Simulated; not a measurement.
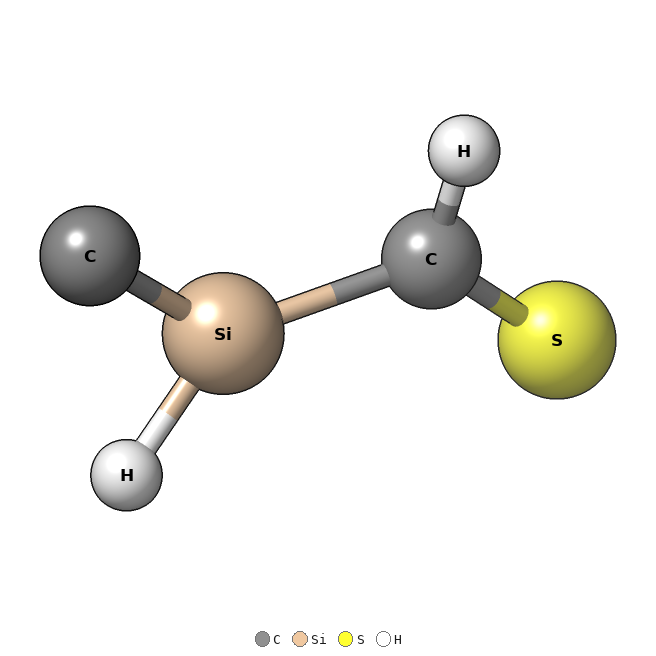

Starting geometry of the run.

Input file:

```yaml
crystal:
  periodic: [false, false, false]
  atoms:
    - {symbol: C, position_ang: [-0.395196, 1.495444, -1.048312]}
    - {symbol: Si, position_ang: [-0.579193, -0.056032, -0.544772]}
    - {symbol: C, position_ang: [0.373792, -0.947231, 0.786144]}
    - {symbol: S, position_ang: [0.151515, -2.475913, 1.234772]}
    - {symbol: H, position_ang: [-1.846040, 0.023042, -1.181362]}
    - {symbol: H, position_ang: [1.134046, -0.327100, 1.265264]}
basis:
  gaussian: {orbitals: def2-SVP}
hamiltonian: {xc: pbe, dispersion: d4}
relax: {f_tol: 0.03, max_steps: 250}
```

It was started with:

```sh
dft run in.yaml --threads 2 --pin off --events-out ev --progress --plain --max-ram 4352MiB
```

Result (its end):

```
mean field -20799.00114387 eV, -764.3491939680 hartree, gradient 2.2e-5 eV, S^2 0.000000; 1 other end points of the search recorded, 0 dependent functions left out
the calculation of the forces begins
reference -20799.00117236 eV, -764.3491950149 hartree; 22, 22 occupied and 52, 52 virtual orbitals, 833 factors
Total energy: -20799.15360854 eV, -764.3547969413 hartree
Atom 0 at     0.280077    -0.032005     0.109900 Å, force     0.003264     0.001430    -0.002764 eV/Å
Atom 1 at    -1.208185    -1.056545    -0.081357 Å, force     0.000649    -0.003761     0.004717 eV/Å
Atom 2 at     1.293055     0.652876     0.254398 Å, force    -0.002906    -0.001799    -0.001199 eV/Å
Atom 3 at    -1.879459    -2.331759     1.258006 Å, force    -0.002179    -0.000333    -0.000216 eV/Å
Atom 4 at    -1.831907    -0.773313    -1.415312 Å, force     0.002038     0.003302    -0.000598 eV/Å
Atom 5 at     2.185342     1.252957     0.386098 Å, force    -0.000866     0.001161     0.000059 eV/Å
Dipole moment:     0.367793     0.450894    -0.301325 e Å
```

Timing: the calculation behind this (6 atoms in its input) took 48 s on 2 threads of Arm Neoverse V2. The host was shared, so the time is rough. The program was a development build.
